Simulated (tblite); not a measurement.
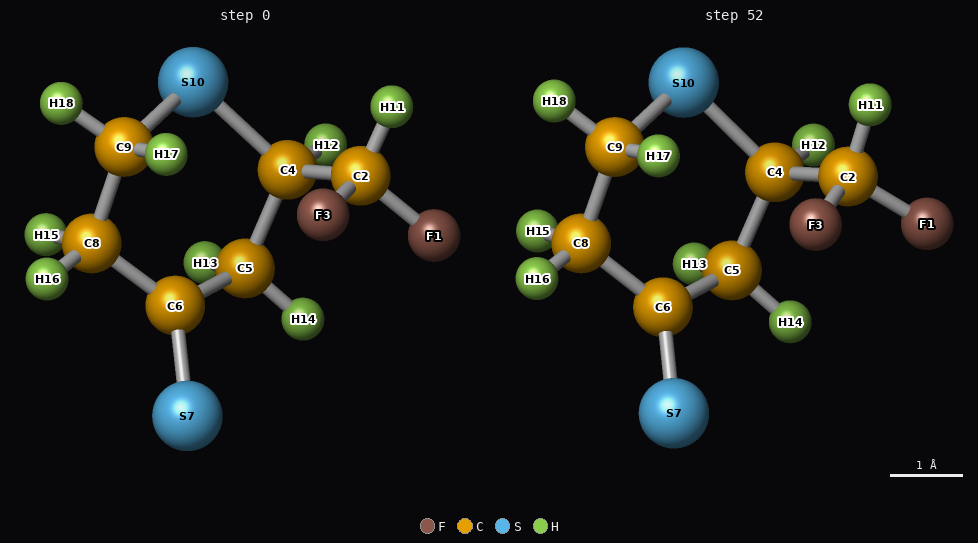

The structure of C₆H₈F₂S₂ before (left) and after (right) a relaxation, at one scale.

A ball-and-stick model, seen at a tilt.

The calculation used GFN2-xTB geometry optimisation, gas phase (tblite 0.8.0). 

Summarise the run.

The energy falls by 0.139 eV in 52 geometry steps. F1 moves most after the best rigid fit: 0.18 Å. Largest moves by element: F 0.18 Å, H 0.17 Å, S 0.05 Å, C 0.04 Å. Among the contacts that change: C6–S7 1.677 → 1.621 Å, F1–C2 1.376 → 1.355 Å, C5–C6 1.517 → 1.497 Å, C2–H11 1.087 → 1.101 Å. Among the angles between lasting bonds that change: C5–C4–H12 106.1° → 109.4°, C6–C5–H14 111.8° → 109.4°, H15–C8–H16 106.2° → 108.6°.

Run time: a run of the GFN2-xTB geometry optimisation behind this (18 atoms in its input) took 0.79 s of wall time on one thread of Intel Xeon, with a peak memory of 0.18 GiB. The host was shared with other jobs.
